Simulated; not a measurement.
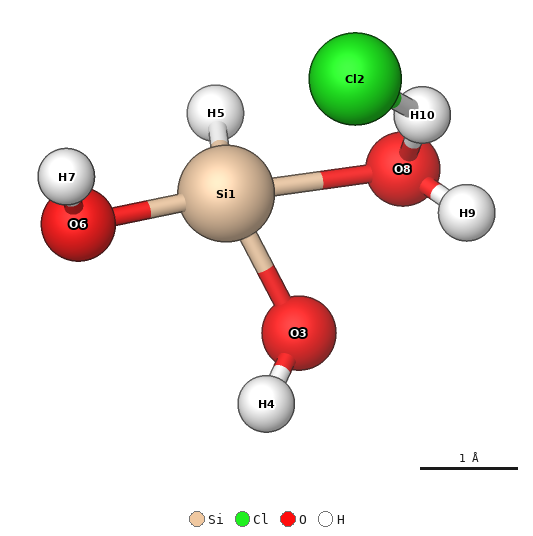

Fig. 1: The input geometry (ball-and-stick view, seen at a tilt; atoms are numbered from 1 in the order of the input). Bond lengths as drawn: Cl–H 1.53 Å, H–O 1.01 to 1.26 Å, H–Si 1.46 Å and O–Si 1.68 to 1.98 Å.

## Run report: SiH5ClO3, geometry relaxation (part 1 of 2)

- system: SiH5ClO3
- method: RKS CAM-B3LYP/def2-SVP

The input holds or restrains some coordinates. It belongs to a series of runs on one base structure; here: pulled along the bonds that form and break, towards end B. Figures and captions count atoms from 1; the log counts them from 0 in places.

**Input**
```yaml
crystal:
  periodic: [false, false, false]
  atoms:
    - { symbol: Si, position_ang: [0.0, 0.0, 0.0] }
    - { symbol: Cl, position_ang: [0.0, 0.0, 2.48] }
    - { symbol: O, position_ang: [1.5842, 0.0, -0.5594] }
    - { symbol: H, position_ang: [1.9006, -0.9521, -0.6761] }
    - { symbol: H, position_ang: [-0.6877, 1.1914, -0.4862] }
    - { symbol: O, position_ang: [-0.7913, -1.3709, -0.5594] }
    - { symbol: H, position_ang: [-1.2459, -1.8365, 0.2129] }
    - { symbol: O, position_ang: [1.0384, 1.566, 0.6243] }
    - { symbol: H, position_ang: [1.8153, 1.2522, 1.1883] }
    - { symbol: H, position_ang: [0.749, 1.1295, 1.769] }
basis:
  gaussian: { orbitals: def2-SVP }
hamiltonian:
  xc: cam_b3lyp
relax:
  f_tol: 0.15
  max_steps: 25
  restrain:
    - { distance: [0, 7], at: 1.68, k: 30.0 }
    - { distance: [9, 1], at: 1.37, k: 30.0 }
    - { distance: [0, 1], at: 3.33, k: 30.0 }
    - { distance: [9, 7], at: 2.21, k: 30.0 }
```

Launched with:
```bash
dft run input.yaml --threads 4 --pin off --max-ram 5120MiB --backend cpu --events-out ev --progress --plain --runs-dir out
```

**Log**
```
The last accepted step is kept in [file] (removed where the run ends without a failure and the disk answers)
Engine: dft, aarch64-unknown-linux-gnu
Functional definition: CAM-B3LYP
  parameter alpha = 0.19
  parameter beta = 0.46
  parameter omega = 0.33/bohr
  parameter ac = 0.81
  exchange = (1 - alpha - beta)*b88_x + beta*b88_x_sr(omega) + alpha*exact_x + beta*exact_x_lr(omega)
  correlation = (1 - ac)*vwn5_c + ac*lyp_c
1042 factors; integrals over basis functions are off by at most 4.9e-4 eV
336 factors; integrals over basis functions are off by at most 7.7e-7 eV
mean field evaluation 1: about -26599.4230 eV, gradient 7.7e1 eV
mean field evaluation 2: about -26586.2035 eV, gradient 1.2e2 eV
mean field evaluation 4: about -26609.9166 eV, gradient 5.0e0 eV
mean field evaluation 8: about -26609.9610 eV, gradient 4.6e-2 eV
mean field evaluation 16: about -26609.9610 eV, gradient 3.8e-5 eV
mean field -26609.96102082 eV, -977.8980306357 hartree, gradient 3.8e-5 eV, S^2 0.000000; 0 other end points of the search recorded, 0 dependent functions left out
the calculation of the forces begins
reference -26609.96113434 eV, -977.8980348076 hartree; 30, 30 occupied and 73, 73 virtual orbitals, 1042 factors
relax step   1: F+E_penalty+E_count = -26609.96102082 eV  Δ(F+E_penalty+E_count) = +0.000e0 eV  max|allowed force component| = 6.601e0 eV/Å  E_restraint = 26.14485224 eV  max|allowed force component, restraints' pulls added| = 2.626e1 eV/Å  Δτ_max = 0.0000 Å  (27 SCF iters, accepted)
  distance Si 0 - O 7 = 1.9800 Å
  distance H 9 - Cl 1 = 1.5305 Å
  distance Si 0 - Cl 1 = 2.4800 Å
  distance H 9 - O 7 = 1.2588 Å
these checks for a lower state are left out or cut short: starts, cluster_reference, orbital_swaps, neighbouring_geometries, increment
1042 factors; integrals over basis functions are off by at most 7.7e-4 eV
336 factors; integrals over basis functions are off by at most 7.4e-7 eV
mean field -26609.94293297 eV, -977.8973659195 hartree, gradient 7.7e-6 eV, S^2 0.000000; 0 other end points of the search recorded, 0 dependent functions left out
[... from here on the field's lines of each further geometry are left out, up to the last ...]
relax step   2: F+E_penalty+E_count = -26609.94293297 eV  Δ(F+E_penalty+E_count) = +1.809e-2 eV  max|allowed force component| = 5.837e0 eV/Å  E_restraint = 11.57099597 eV  max|allowed force component, restraints' pulls added| = 1.937e1 eV/Å  Δτ_max = 0.1948 Å  (36 SCF iters, accepted)
relax step   3: F+E_penalty+E_count = -26610.08699594 eV  Δ(F+E_penalty+E_count) = -1.441e-1 eV  max|allowed force component| = 5.548e0 eV/Å  E_restraint = 3.50839859 eV  max|allowed force component, restraints' pulls added| = 1.045e1 eV/Å  Δτ_max = 0.1948 Å  (33 SCF iters, accepted)
relax step   4: F+E_penalty+E_count = -26611.12686502 eV  Δ(F+E_penalty+E_count) = -1.040e0 eV  max|allowed force component| = 3.582e0 eV/Å  E_restraint = 0.49416910 eV  max|allowed force component, restraints' pulls added| = 3.064e0 eV/Å  Δτ_max = 0.1956 Å  (31 SCF iters, accepted)
relax step   5: F+E_penalty+E_count = -26612.31808314 eV  Δ(F+E_penalty+E_count) = -1.191e0 eV  max|allowed force component| = 2.358e0 eV/Å  E_restraint = 0.05791268 eV  max|allowed force component, restraints' pulls added| = 1.354e0 eV/Å  Δτ_max = 0.1946 Å  (30 SCF iters, accepted)
relax step   6: F+E_penalty+E_count = -26612.82633886 eV  Δ(F+E_penalty+E_count) = -5.083e-1 eV  max|allowed force component| = 1.513e0 eV/Å  E_restraint = 0.01108808 eV  max|allowed force component, restraints' pulls added| = 1.582e0 eV/Å  Δτ_max = 0.1944 Å  (30 SCF iters, accepted)
relax step   7: F+E_penalty+E_count = -26613.25170314 eV  Δ(F+E_penalty+E_count) = -4.254e-1 eV  max|allowed force component| = 1.715e0 eV/Å  E_restraint = 0.00656326 eV  max|allowed force component, restraints' pulls added| = 1.505e0 eV/Å  Δτ_max = 0.1921 Å  (29 SCF iters, accepted)
relax step   8: F+E_penalty+E_count = -26613.54941503 eV  Δ(F+E_penalty+E_count) = -2.977e-1 eV  max|allowed force component| = 1.399e0 eV/Å  E_restraint = 0.01940293 eV  max|allowed force component, restraints' pulls added| = 7.049e-1 eV/Å  Δτ_max = 0.1950 Å  (28 SCF iters, accepted)
relax step   9: F+E_penalty+E_count = -26613.68842124 eV  Δ(F+E_penalty+E_count) = -1.390e-1 eV  max|allowed force component| = 1.142e0 eV/Å  E_restraint = 0.03880184 eV  max|allowed force component, restraints' pulls added| = 2.799e-1 eV/Å  Δτ_max = 0.1948 Å  (29 SCF iters, accepted)
relax step  10: F+E_penalty+E_count = -26613.72135795 eV  Δ(F+E_penalty+E_count) = -3.294e-2 eV  max|allowed force component| = 1.093e0 eV/Å  E_restraint = 0.03958053 eV  max|allowed force component, restraints' pulls added| = 1.923e-1 eV/Å  Δτ_max = 0.1275 Å  (25 SCF iters, accepted)
relax step  11: F+E_penalty+E_count = -26613.77942023 eV  Δ(F+E_penalty+E_count) = -5.806e-2 eV  max|allowed force component| = 1.138e0 eV/Å  E_restraint = 0.05698169 eV  max|allowed force component, restraints' pulls added| = 4.291e-1 eV/Å  Δτ_max = 0.1968 Å  (28 SCF iters, accepted)
relax step  12: F+E_penalty+E_count = -26613.82134659 eV  Δ(F+E_penalty+E_count) = -4.193e-2 eV  max|allowed force component| = 1.225e0 eV/Å  E_restraint = 0.04912761 eV  max|allowed force component, restraints' pulls added| = 5.387e-1 eV/Å  Δτ_max = 0.1950 Å  (28 SCF iters, accepted)
relax step  13: F+E_penalty+E_count = -26613.85447287 eV  Δ(F+E_penalty+E_count) = -3.313e-2 eV  max|allowed force component| = 1.422e0 eV/Å  E_restraint = 0.02969794 eV  max|allowed force component, restraints' pulls added| = 1.052e0 eV/Å  Δτ_max = 0.1952 Å  (28 SCF iters, accepted)
relax step  14: F+E_penalty+E_count = -26613.92858269 eV  Δ(F+E_penalty+E_count) = -7.411e-2 eV  max|allowed force component| = 1.226e0 eV/Å  E_restraint = 0.03619096 eV  max|allowed force component, restraints' pulls added| = 7.875e-1 eV/Å  Δτ_max = 0.1951 Å  (29 SCF iters, accepted)
relax step  15: F+E_penalty+E_count = -26613.99624991 eV  Δ(F+E_penalty+E_count) = -6.767e-2 eV  max|allowed force component| = 1.007e0 eV/Å  E_restraint = 0.02525609 eV  max|allowed force component, restraints' pulls added| = 4.325e-1 eV/Å  Δτ_max = 0.2000 Å  (29 SCF iters, accepted)
relax step  16: F+E_penalty+E_count = -26614.02291815 eV  Δ(F+E_penalty+E_count) = -2.667e-2 eV  max|allowed force component| = 8.908e-1 eV/Å  E_restraint = 0.01898007 eV  max|allowed force component, restraints' pulls added| = 3.861e-1 eV/Å  Δτ_max = 0.2000 Å  (30 SCF iters, accepted)
relax step  17: F+E_penalty+E_count = -26614.03681438 eV  Δ(F+E_penalty+E_count) = -1.390e-2 eV  max|allowed force component| = 8.319e-1 eV/Å  E_restraint = 0.02339547 eV  max|allowed force component, restraints' pulls added| = 2.758e-1 eV/Å  Δτ_max = 0.1473 Å  (29 SCF iters, accepted)
the calculation of the forces begins
reference -26614.04572542 eV, -978.0481407609 hartree; 30, 30 occupied and 73, 73 virtual orbitals, 1043 factors
relax step  18: F+E_penalty+E_count = -26614.04560961 eV  Δ(F+E_penalty+E_count) = -8.795e-3 eV  max|allowed force component| = 7.899e-1 eV/Å  E_restraint = 0.02474570 eV  max|allowed force component, restraints' pulls added| = 3.658e-2 eV/Å  Δτ_max = 0.0579 Å  (25 SCF iters, accepted)
```

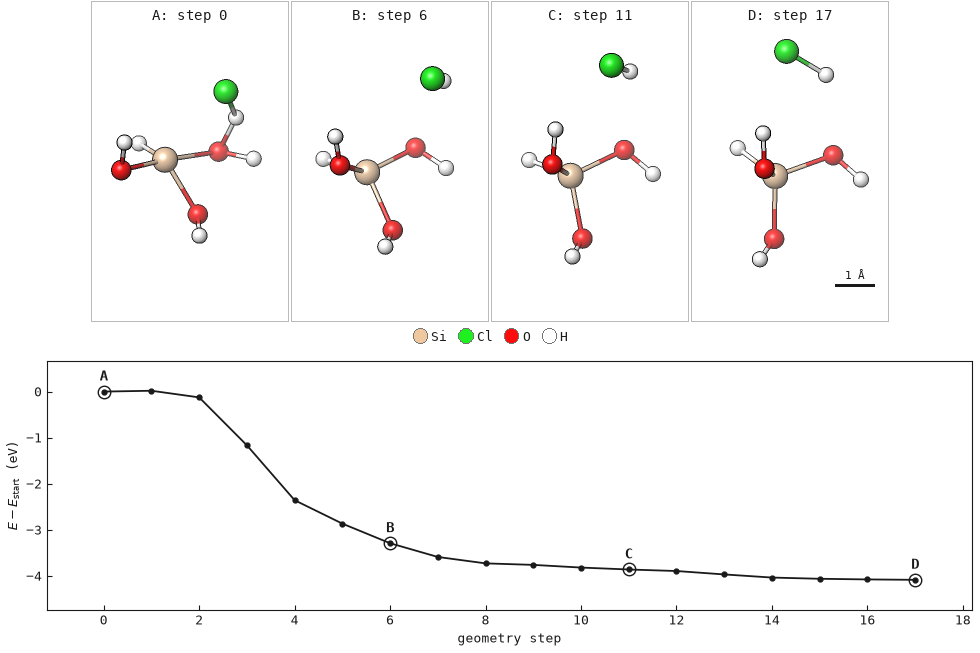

Fig. 2: Frames of the restrained relaxation (ball-and-stick view, seen at a tilt) above the curves, on which the letters mark them (the first geometry is step 0 here and step 1 in the log).

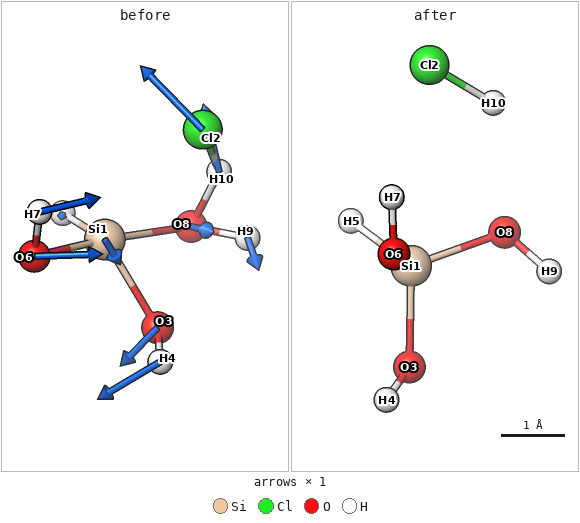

Fig. 3: Before (left) and after (right) the restrained relaxation, at one scale (ball-and-stick view, seen at a tilt). The blue arrows give the displacements, at true length. After 17 geometry steps the energy has fallen by 4.085 eV. Largest force component: 6.6 eV/Å at the start, 0.79 eV/Å at the end. The atom that moves furthest after the best rigid fit is Cl2 (1.48 Å). By element the largest moves are Cl 1.48 Å, H 1.26 Å, O 1.13 Å, Si 0.59 Å. Among the contacts that change: O8–H10 1.259 → 2.202 Å, Si1–O8 1.980 → 1.673 Å, Cl2–H10 1.530 → 1.332 Å, O3–H4 1.010 → 0.963 Å. Among the angles that change: O6–Si1–O8 176.5° → 113.7°, O3–Si1–O8 67.1° → 106.8°, H5–Si1–O8 72.9° → 105.5°. (Atoms are counted from 1 in the order of the input.)

```
  distance Si 0 - O 7 = 1.6727 Å
  distance H 9 - Cl 1 = 1.3324 Å
  distance Si 0 - Cl 1 = 3.3407 Å
  distance H 9 - O 7 = 2.2015 Å
1043 factors; integrals over basis functions are off by at most 3.4e-4 eV
336 factors; integrals over basis functions are off by at most 9.0e-7 eV
mean field -26614.04560961 eV, -978.0481365051 hartree, gradient 7.3e-5 eV, S^2 0.000000; 1 other end points of the search recorded, 0 dependent functions left out
the calculation of the forces begins
reference -26614.04572542 eV, -978.0481407609 hartree; 30, 30 occupied and 73, 73 virtual orbitals, 1043 factors
Total energy: -26614.04572542 eV, -978.0481407609 hartree
Atom 0 at     0.452798     0.189412    -0.234863 Å, force     0.240276     0.132873    -0.158386 eV/Å
Atom 1 at    -1.335673     0.324795     2.583512 Å, force     0.774587     0.541939     0.231268 eV/Å
Atom 2 at     1.453740     0.012877    -1.533670 Å, force     0.005525    -0.007714     0.019942 eV/Å
Atom 3 at     1.524430    -0.878638    -1.891300 Å, force     0.001243    -0.001073    -0.007454 eV/Å
Atom 4 at    -0.783316     0.918845    -0.559638 Å, force     0.015484     0.010446     0.003338 eV/Å
Atom 5 at     0.171274    -1.344392     0.299060 Å, force     0.019912     0.025165     0.016050 eV/Å
Atom 6 at    -0.425201    -1.412988     1.055008 Å, force    -0.008223    -0.015697     0.014706 eV/Å
Atom 7 at     1.261608     1.148852     0.871205 Å, force    -0.287627    -0.165987     0.026739 eV/Å
Atom 8 at     2.219809     1.040598     0.874838 Å, force     0.028764     0.004797     0.003614 eV/Å
Atom 9 at    -0.176868     0.980239     2.529246 Å, force    -0.789940    -0.524749    -0.149818 eV/Å
Dipole moment:     0.228353    -0.143220     0.129210 e Å
```

**Trajectory as extended XYZ (Å, eV, eV/Å), 18 frames, from step=1 to step=18**
```
10
Properties=species:S:1:pos:R:3:forces:R:3 step=1 energy=-26609.96102
Si    0.0000    0.0000    0.0000    1.8580   2.3865  -1.0416
Cl    0.0000    0.0000    2.4800   -0.8423  -1.5838  -0.1989
O     1.5842    0.0000   -0.5594    0.7022  -6.0152  -1.3816
H     1.9006   -0.9521   -0.6761   -0.3713   1.5326  -0.5417
H    -0.6877    1.1914   -0.4862   -1.2027  -0.4196  -0.1388
O    -0.7913   -1.3709   -0.5594   -0.2548  -0.4864   2.9655
H    -1.2459   -1.8365    0.2129    0.6597   0.5719  -1.6851
O     1.0384    1.5660    0.6243    0.0653   1.2465   6.6007
H     1.8153    1.2522    1.1883    0.6212   0.7796  -2.6489
H     0.7490    1.1295    1.7690   -1.2354   1.9879  -1.9295
10
Properties=species:S:1:pos:R:3:forces:R:3 step=2 energy=-26609.94293
Si    0.0400    0.0700   -0.1481    2.1479   1.5027  -0.1458
Cl    0.0000   -0.0039    2.6747    0.3263   0.3263  -0.7350
O     1.6231   -0.0467   -0.5980    0.5352  -4.2557  -1.5866
H     1.9036   -0.9683   -0.6874    0.2303  -0.2621  -0.7531
H    -0.7125    1.2069   -0.5041   -1.7200   0.3549  -0.8267
O    -0.7818   -1.3659   -0.5442    0.4664   0.6026   2.2158
H    -1.2377   -1.8239    0.2081    0.4673   0.4613  -1.0201
O     1.0454    1.5719    0.5223   -0.4696   0.4644   5.8368
H     1.8111    1.2682    1.1365   -0.7012   0.8328  -2.5773
H     0.6714    1.0714    1.9336   -1.2825  -0.0272  -0.4081
```

The CAM-B3LYP/def2-SVP relaxation behind this (10 atoms in its input) took 29 s on 4 threads of Arm Neoverse V2, with a peak memory of 0.27 GiB. The host was shared, and the program was a development build.
